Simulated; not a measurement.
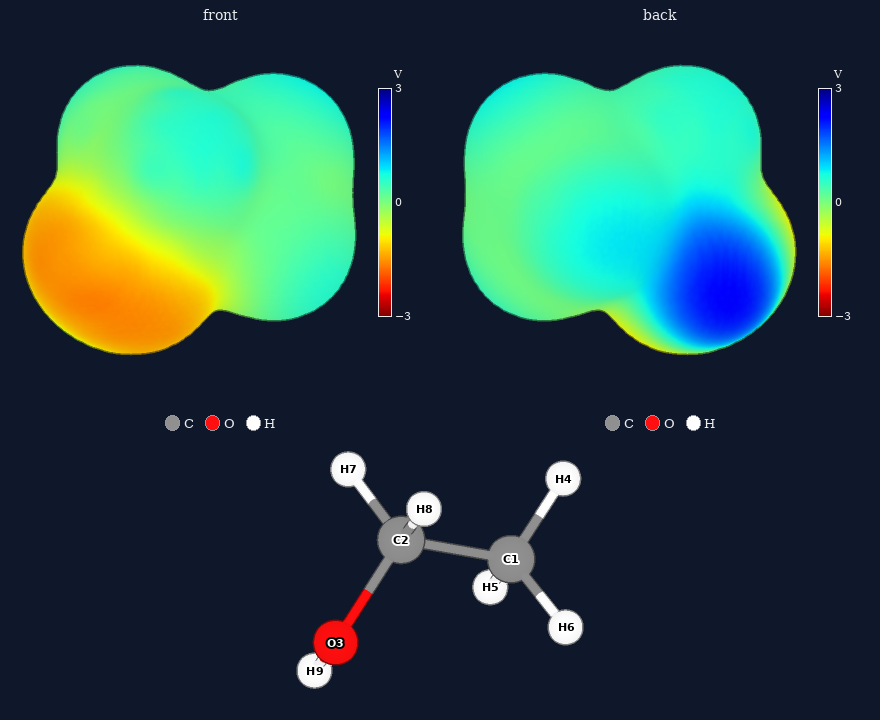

Figure. C2H6O (SMILES CCO). The electrostatic potential painted on the density surface at 0.002 e/bohr³, seen from the front and from behind; the colour scale runs from red (negative) to blue (positive). The bare structure is drawn below in the same view.

Geometry: PBE-D3(BJ)/def2-SVP.

Theory: isolated molecule in a Gaussian basis; Kohn-Sham density functional theory, functional PBE0.

```yaml
atoms:
  - { symbol: C, position_ang: [-2.4453, -0.2980, 0.2643] }
  - { symbol: C, position_ang: [-1.1601, -0.6406, -0.4835] }
  - { symbol: O, position_ang: [-0.5443, 0.4877, -1.0803] }
  - { symbol: H, position_ang: [-2.8691, -1.1887, 0.7727] }
  - { symbol: H, position_ang: [-3.2224, 0.0863, -0.4314] }
  - { symbol: H, position_ang: [-2.2556, 0.4846, 1.0263] }
  - { symbol: H, position_ang: [-1.3630, -1.4497, -1.2307] }
  - { symbol: H, position_ang: [-0.4107, -1.0549, 0.2242] }
  - { symbol: H, position_ang: [-1.1872, 0.8617, -1.7105] }
```

Where is the surface potential most negative and most positive?

Answer. The most negative region (about −1.6 V) lies over O3, the most positive (about +2.2 V) over H9. O3 is a likely acceptor of a hydrogen bond.

The run behind this (9 atoms in its input) took 1.5 s of wall time on 2 threads of Intel Xeon 6975P-C (Granite Rapids). The command was `dft run input.yaml --threads 2 --pin off --max-ram 5220MiB --events-out events.jsonl --progress --plain --runs-dir runs`. The host was shared, and the program was a development build.
